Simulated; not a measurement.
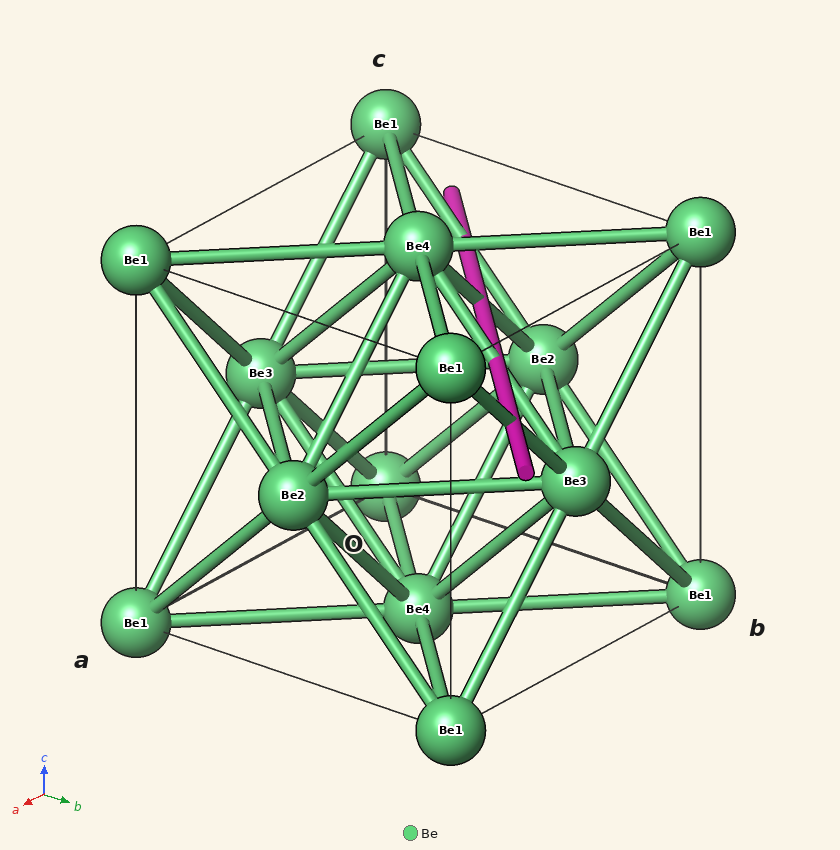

For Be, the input geometry of an electronic-structure calculation (not necessarily at equilibrium); the starting structure was generated, so it need not be a known form of this composition: the coloured rod is the axis of a symmetry operation of the crystal. Symmetry computed with spglib at a tolerance of 0.002 Å; standard conventional cell.

a = 3.194 Å, b = 3.194 Å, c = 3.194 Å, α = 90.00°, β = 90.00°, γ = 90.00°.

```csv
atom,x,y,z
Be1,0.0000,0.0000,0.0000
Be2,0.0000,0.5000,0.5000
Be3,0.5000,0.0000,0.5000
Be4,0.5000,0.5000,0.0000
```

Take the operation x, y, z → y, x+1/2, −z+3/2.

Question: What kind of operation is it, and where does it lie?

Answer: It is a 2₁ screw rotation with translation (1/4, 1/4, 0), about the line along [1 1 0] through (3/8, 5/8, 3/4).

Question: Onto which atom does it carry each atom (up to whole multiples of a, b and c)?

Answer: Be1 → Be2, Be2 → Be4, Be3 → Be1, Be4 → Be3.

Question: What is the crystal's space group?

Answer: Fm-3m (No. 225).

Time and hardware: the PBE single point behind this took 0.61 s of wall time on 4 threads (processor not recorded). The program was a development build.
